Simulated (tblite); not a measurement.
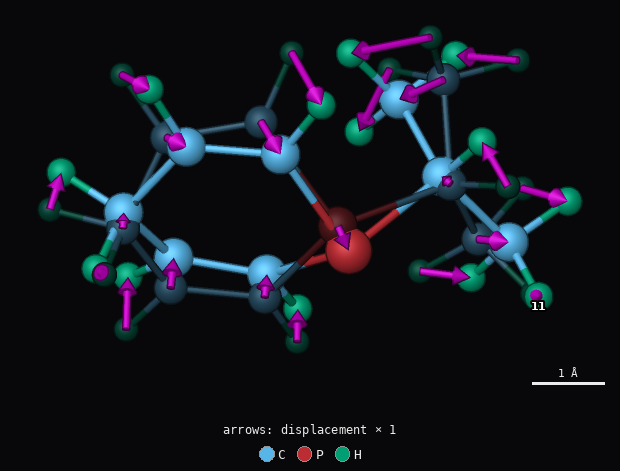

A relaxation of C$_{8}$H$_{13}$P. The starting structure is drawn faded, the final one solid; purple arrows show the displacements, at their true length. The two geometries are superimposed by the best rigid fit.

A ball-and-stick model, seen at a tilt.

These are results of tblite 0.8.0, GFN2-xTB geometry optimisation, gas phase, not measurements. 

Q: Which element moves most?

A: Hydrogen: up to 1.46 Å, against 0.88 Å for carbon.

Q: What did the optimiser do to the structure, and how much energy did it gain?

A: The atom that moves furthest after the best rigid fit is an H atom (1.46 Å). Largest moves by element: H 1.46 Å, C 0.88 Å, P 0.38 Å. Among the contacts that change: C–P 1.871 → 1.811 Å, C–C 1.453 → 1.498 Å, C–H 1.138 → 1.094 Å, C–P 1.849 → 1.812 Å. Among the angles between lasting bonds that change: C–P–C 109.4° → 98.6°, C–P–C 111.1° → 100.3°, P–C–C 114.3° → 123.5°. Groups turn about C–P by about 50°, C–C by about 35°. Over 132 geometry steps the energy falls by 111.2 kJ/mol.
